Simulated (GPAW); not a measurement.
# FeGe (P6/mmm): the Ge K absorption edge, part 2 of 4

Aim: the near-edge shape at the Ge K edge of FeGe (P6/mmm), and what the core hole does to it.

GPAW 26.7.0; X-ray absorption from dipole matrix elements to empty bands, plane-wave PAW LDA.

So far. Step 2 (Ground state of the crystal): The mesh shows no gap, so the system is treated as a metal and the core electron is put at the Fermi level (neutral cell). Step 3 (Spectrum without a core hole, Ge atom 1): Main maxima below 30 eV (height): 4.2 eV (1.86), 9.8 eV (1.13) and 27.4 eV (0.79). A K edge sees empty p states on the absorber.

## (4) Spectrum without a core hole, Ge atom 3

Without a hole the spectrum is the empty density of states of the right symmetry on the absorber, weighted by matrix elements. It needs only the small cell and serves as the baseline. The data set with a hole of occupation 0 only carries the core orbital.

The absorber has 6 Fe at 2.50 Å (6-fold, site symmetry 6/mmm).

xas.py reads:

```python
import numpy as np
from ase import Atoms
from ase.parallel import parprint, paropen
from gpaw import GPAW, PW, FermiDirac, Mixer, MixerDif, setup_paths
from gpaw.test import gen
setup_paths.insert(0, '.')
gen('Ge', name='nch1s', xcname='LDA', corehole=(1, 0, 0), write_xml=True)
from gpaw.mpi import world
world.barrier()

atoms = Atoms('Ge3Fe3',
    cell=[[4.99760234, 0, 0],
     [-2.49880117, 4.32805058, 0],
     [0, 0, 4.11576135]],
    scaled_positions=[[0.66666667, 0.33333333, 0.5],
     [0.33333333, 0.66666667, 0.5],
     [0, 0, 0],
     [0, 0.5, 0],
     [0.5, 0.5, 0],
     [0.5, 0, 0]],
    magmoms=[0.0, 0.0, 0.0, 4.0, 4.0, 4.0],
    pbc=True)
atoms.calc = calc = GPAW(legacy_gpaw=True, mode=PW(430, force_complex_dtype=True), xc='LDA', setups={2: 'nch1s'},
    kpts={'size': (8, 8, 8), 'gamma': True}, occupations=FermiDirac(0.1),
    charge=0, mixer=MixerDif(0.05, 8, 50), maxiter=150,
    convergence={'density': 0.0001, 'eigenstates': 1e-6}, txt='scf.txt')
energy = atoms.get_potential_energy() + calc.get_reference_energy()
ef = calc.get_fermi_level()
out = dict(energy=energy, fermi=ef, forces=atoms.get_forces().tolist(), magmoms=atoms.get_magnetic_moments().tolist())
parprint(f'all-electron energy {energy:.4f} eV, Fermi level {ef:.4f} eV')
ev = np.array([[calc.get_eigenvalues(k, s) for k in range(len(calc.get_ibz_k_points()))] for s in range(calc.get_number_of_spins())])
out['homo'], out['lumo'], out['counts'] = ev[ev < ef].max(), ev[ev > ef].min(), sorted(set((ev < ef).sum((0, 2)).tolist()))
out['filled'] = (ev[:, 0] < ef).sum(1).tolist()

from ase.units import Ha
from gpaw.xas import dipole_matrix_elements
nb = int(calc.get_number_of_electrons() / 2) + 71
top, nb = nb, nb + 8 + nb // 12
nscf = calc.fixed_density(kpts={'size': (4, 4, 4), 'gamma': True}, nbands=nb,
    convergence={'bands': top, 'eigenstates': 5e-3}, maxiter=60, txt='nscf.txt')
cell = atoms.cell.array
ops = [cell.T @ U.T @ np.linalg.inv(cell.T) for U in nscf.wfs.kd.symmetry.op_scc]
E = np.arange(-25, 34, 0.1)
fwhm = np.interp(E, [4, 25], [1.96, 3.5])
Y, X, zero, highest = 0, 0, 1e9, 1e9
for spin in range(nscf.get_number_of_spins()):
    wfs = nscf.wfs
    mine = wfs.bd.get_slice()  # this rank's bands
    A = dipole_matrix_elements(wfs.setups[2])
    eps = np.zeros((wfs.kd.nibzkpts, nb))
    d = np.zeros((3, A.shape[1], wfs.kd.nibzkpts, nb), complex)
    for kpt in wfs.kpt_u:
        if kpt.s == spin and 2 in kpt.P_ani:
            eps[kpt.k, mine] = kpt.eps_n * Ha
            d[:, :, kpt.k, mine] = (kpt.weight * wfs.nspins / 2) ** 0.5 * np.inner(A, kpt.P_ani[2])
    world.sum(eps)
    world.sum(d)
    T = np.einsum('amkn,bmkn->abkn', d, d.conj()).real
    T = sum(np.einsum('ai,ijkn,bj->abkn', R, T, R) for R in ops) / len(ops)
    empty = eps > ef
    zero, highest = min(zero, eps[empty].min()), min(highest, eps[:, top - 1].min())
    lines = [(eps, T, empty)] if spin == 0 else lines + [(eps, T, empty)]
for eps, T, empty in lines:
    f = np.einsum('aakn->akn', T).reshape(3, -1)
    x = eps.ravel() - zero
    w = np.interp(x, E, fwhm) / 2.35482
    g = np.exp(-0.5 * ((E[:, None] - x) / w) ** 2) / (w * (2 * np.pi) ** 0.5)
    Y = Y + (f * empty.ravel()) @ g.T
    X = X + (f * ~empty.ravel()) @ g.T
out.update(E=E.round(2).tolist(), xas=Y.tolist(), xes=X.tolist(), zero=zero, valid=highest - zero, nk=len(eps), nb=nb)
for i in range(0, len(E), 10):
    parprint(f'{E[i]:7.2f}', *(f'{v:10.3e}' for v in Y[:, i]))
import json
with paropen('out.json', 'w') as f:
    json.dump(out, f)
```

On the command line:

```bash
$ OMP_NUM_THREADS=1 mpirun -n 4 gpaw python xas.py
```

Numbers of over 12 decimals in the logs are rounded to 6 here.

What it wrote:

```text
Input parameters:
  convergence: {density: 0.0001,
                eigenstates: 1e-06}
  kpts: {gamma: True,
         size: (8, 8, 8)}
  maxiter: 150
  mixer: {backend: pulay,
          beta: 0.05,
          method: difference,
          nmaxold: 8,
          weight: 50}
  mode: {ecut: 430.0,
         force_complex_dtype: True,
         name: pw}
  occupations: {fixmagmom: False,
                name: fermi-dirac,
[...]
4s:      -0.438785    -0.439067
4p:      -0.148734    -0.148919
*d:                    0.033272
*f:                    0.068661
-------------------------------
all-electron energy -274774.0574 eV, Fermi level 8.7049 eV
 -25.00 2.068e-206 2.063e-206 1.273e-204
 -24.00 4.995e-191 4.985e-191 2.946e-189
 -23.00 2.858e-176 2.852e-176 1.613e-174
 -22.00 3.872e-162 3.865e-162 2.087e-160
[...]
32.00  1.931e-07  1.931e-07  1.974e-07
  33.00  1.803e-07  1.803e-07  1.705e-07
[key lines of the parts left out:]
Converged after 18 iterations.
Dipole moment: (-0.000000, 0.000000, -0.000000) |e|*Ang
Free energy:    -46.874269
Fermi level: 8.70485
```

Run time: 51 s. Hardware: 4 MPI ranks of Intel Xeon 6975P-C (Granite Rapids), shared host; peak memory 0.39 GiB.

The Ge K spectrum, Ge atom 3, no core hole (energy from the lowest empty level; intensity scaled to a mean of 1 over the first 20 eV; polarised curves are means over the symmetry-equivalent atoms):

```
E (eV)  isotropic  ε ⊥ c  ε ∥ c
  -2.0       0.00   0.00   0.01
  -0.5       0.23   0.09   0.52
   1.0       1.13   0.49   2.41
   2.5       1.49   0.92   2.61
   4.0       1.30   1.30   1.31
   5.5       0.71   0.83   0.49
   7.0       0.65   0.71   0.54
   8.5       0.70   0.75   0.61
  10.0       0.74   0.80   0.63
  11.5       1.03   1.16   0.77
  13.0       1.04   1.24   0.65
  14.5       1.20   1.33   0.95
  16.0       1.23   1.27   1.17
  17.5       0.97   0.96   0.98
  19.0       0.89   0.81   1.04
  20.5       0.88   0.86   0.93
  22.0       0.81   0.81   0.81
  23.5       0.73   0.75   0.68
  25.0       0.66   0.69   0.60
  26.5       0.66   0.67   0.64
  28.0       0.72   0.65   0.84
  29.5       0.76   0.63   1.01
  31.0       0.71   0.65   0.84
```

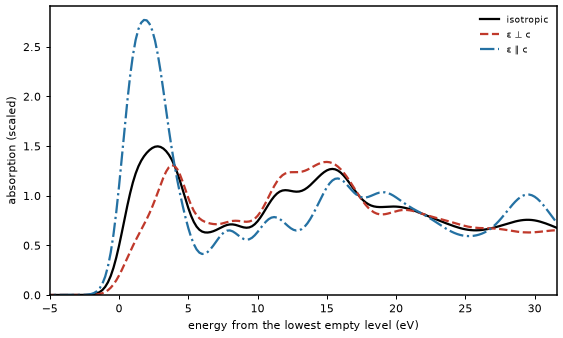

The Ge K edge, Ge atom 3, no core hole: main maxima at 2.8, 15.4 and 29.4 eV.

Main maxima below 30 eV (height): 2.8 eV (1.50), 8.2 eV (0.71), 15.4 eV (1.27) and 29.4 eV (0.76). 

The same matrix elements for filled bands give the Ge K emission of Ge atom 3 (ground-state approximation; energy from the lowest empty level, largest value 1):

| E (eV) | emission |
| --- | --- |
| -24.0 | 0.00 |
| -22.5 | 0.00 |
| -21.0 | 0.00 |
| -19.5 | 0.00 |
| -18.0 | 0.00 |
| -16.5 | 0.00 |
| -15.0 | 0.00 |
| -13.5 | 0.00 |
| -12.0 | 0.01 |
| -10.5 | 0.02 |
| -9.0 | 0.01 |
| -7.5 | 0.02 |
| -6.0 | 0.23 |
| -4.5 | 0.72 |
| -3.0 | 1.00 |
| -1.5 | 0.51 |
| 0.0 | 0.13 |
| 1.5 | 0.01 |
| 3.0 | 0.00 |

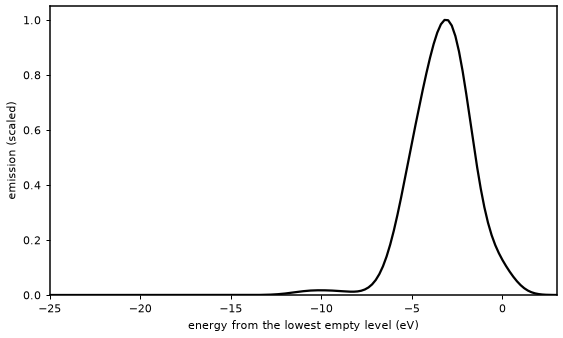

X-ray emission from the filled bands.

Emission maxima: -3.2 eV (1.00).

## (5) Reference energy of the supercell

The photon energy needs a difference of total energies, so the cell and mesh of the coming hole run are first run without a hole.

scf.py reads:

```python
import numpy as np
from ase import Atoms
from ase.parallel import parprint, paropen
from gpaw import GPAW, PW, FermiDirac, Mixer, MixerDif, setup_paths
from gpaw.test import gen
setup_paths.insert(0, '.')
gen('Ge', name='nch1s', xcname='LDA', corehole=(1, 0, 0), write_xml=True)
from gpaw.mpi import world
world.barrier()

atoms = Atoms('Ge9Fe9',
    cell=[[-2.49880117, 4.32805058, 4.11576135],
     [-2.49880117, -4.32805058, 4.11576135],
     [4.99760234, 0, 4.11576135]],
    scaled_positions=[[0.16666667, 0.83333333, 0.5],
     [0.5, 0.16666667, 0.83333333],
     [0.83333333, 0.5, 0.16666667],
     [0.5, 0.83333333, 0.16666667],
     [0.83333333, 0.16666667, 0.5],
     [0.16666667, 0.5, 0.83333333],
     [0, 0, 0],
     [0.33333333, 0.33333333, 0.33333333],
     [0.66666667, 0.66666667, 0.66666667],
     [0.33333333, 0.83333333, 0.83333333],
     [0.66666667, 0.16666667, 0.16666667],
     [0, 0.5, 0.5],
     [0.16666667, 0.66666667, 0.16666667],
     [0.5, 0, 0.5],
     [0.83333333, 0.33333333, 0.83333333],
     [0.83333333, 0.83333333, 0.33333333],
     [0.16666667, 0.16666667, 0.66666667],
     [0.5, 0.5, 0]],
    magmoms=[0.0, 0.0, 0.0, 0.0, 0.0, 0.0, 0.0, 0.0, 0.0, 4.0, 4.0, 4.0, 4.0, 4.0, 4.0, 4.0, 4.0, 4.0],
    pbc=True)
atoms.calc = calc = GPAW(legacy_gpaw=True, mode=PW(430, force_complex_dtype=True), xc='LDA', setups={0: 'nch1s'},
    kpts={'size': (3, 3, 3), 'gamma': True}, occupations=FermiDirac(0.1),
    charge=0, mixer=MixerDif(0.05, 8, 50), maxiter=150,
    convergence={'density': 0.0001, 'eigenstates': 1e-6}, txt='scf.txt')
energy = atoms.get_potential_energy() + calc.get_reference_energy()
ef = calc.get_fermi_level()
out = dict(energy=energy, fermi=ef, forces=atoms.get_forces().tolist(), magmoms=atoms.get_magnetic_moments().tolist())
parprint(f'all-electron energy {energy:.4f} eV, Fermi level {ef:.4f} eV')
ev = np.array([[calc.get_eigenvalues(k, s) for k in range(len(calc.get_ibz_k_points()))] for s in range(calc.get_number_of_spins())])
out['homo'], out['lumo'], out['counts'] = ev[ev < ef].max(), ev[ev > ef].min(), sorted(set((ev < ef).sum((0, 2)).tolist()))
out['filled'] = (ev[:, 0] < ef).sum(1).tolist()
import json
with paropen('out.json', 'w') as f:
    json.dump(out, f)
```

On the command line:

```bash
$ OMP_NUM_THREADS=1 mpirun -n 4 gpaw python scf.py
```

What it wrote:

```text
Input parameters:
  convergence: {density: 0.0001,
                eigenstates: 1e-06}
  kpts: {gamma: True,
         size: (3, 3, 3)}
  maxiter: 150
  mixer: {backend: pulay,
          beta: 0.05,
          method: difference,
          nmaxold: 8,
          weight: 50}
  mode: {ecut: 430.0,
         force_complex_dtype: True,
         name: pw}
  occupations: {fixmagmom: False,
                name: fermi-dirac,
[...]
4s(2) :    -0.438785     1.111852
*s    :     0.561215
4p(2) :    -0.148734     1.010717
*p    :     0.851266
*d    :     0.000000
--------------------------------

Diagonalizing with gridspacing h=0.050

state   all-electron     PAW
-------------------------------
4s:      -0.438785    -0.439067
4p:      -0.148734    -0.148919
*d:                    0.033272
*f:                    0.068661
-------------------------------
all-electron energy -824322.1647 eV, Fermi level 8.7048 eV
[key lines of the parts left out:]
Converged after 22 iterations.
Dipole moment: (-0.000000, 0.000000, 0.000000) |e|*Ang
Free energy:   -140.609627
Fermi level: 8.70485
```

It took 53 s on 4 MPI ranks; peak memory 0.37 GiB; 3.5 min of CPU time.

Reference energy: -824322.165 eV with the cores included.

[end of part 2 of 4]

[Banner, clock and machine lines of the logs are left out without a mark of their own.]

[Logs are printed without paths, hosts, clocks, repeated set-up lines and the standing remarks that a program may print on its own settings, such as how far it seeks lower states.]

[Hosts, paths, dates, database ids (printed as entryN), source tags and the programs' standing remarks are cut or masked in the printed files.]

[Lists of maxima count a maximum above −3 eV only where it reaches 4 % of the highest in the window and stands out from its surroundings by 2 % of it (1.5 % where it reaches 55 %); shoulders and weaker maxima are passed over, and of the rest the first, up to two pre-edge ones and the few strongest are named.]
